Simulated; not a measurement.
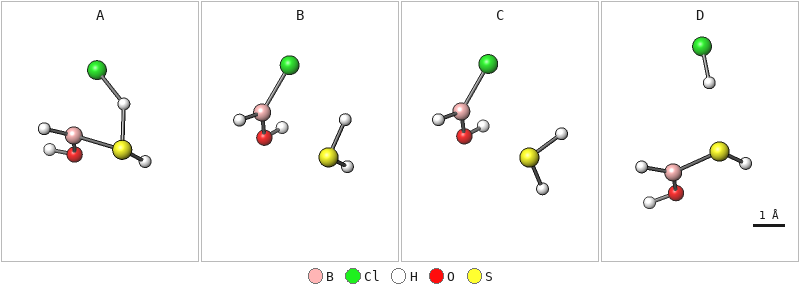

4 geometries from a converged minimum-energy path of BH4SOCl, made up at the start of BH₂OCl and H$_{2}$S, shuffled. The picture is a ball-and-stick view, seen from a free direction.

All numbers below come from RKS PBE0-D4/6-31G* in the program. Run with 5 movable images; climbing image; force threshold 0.05 eV/Å; iteration limit 60; starting path through a guess of the saddle point.

**Which frame is the top of the path?**

A. In order along the path, whose images run from 0 to 6: C (image 0, 0.00 eV), B (image 1, +0.01 eV), A (image 3, +1.09 eV), D (image 6, +0.20 eV). Breaking: B–Cl (1.78 → 4.24 Å), H–S (1.34 → 2.37 Å). Forming: B–S (3.27 → 1.82 Å), Cl–H (3.62 → 1.30 Å).

Limits of the set-up: the start holds two separate molecules, 3.3 Å apart at their closest, whose relative position is a soft coordinate.

Time and hardware: of two timed runs behind this, the shorter took 63 s of wall time and the longer 1.8 min, on one thread of Intel Xeon Platinum 8581C (Emerald Rapids). The hosts were shared, so the times are rough. The program was a development build.
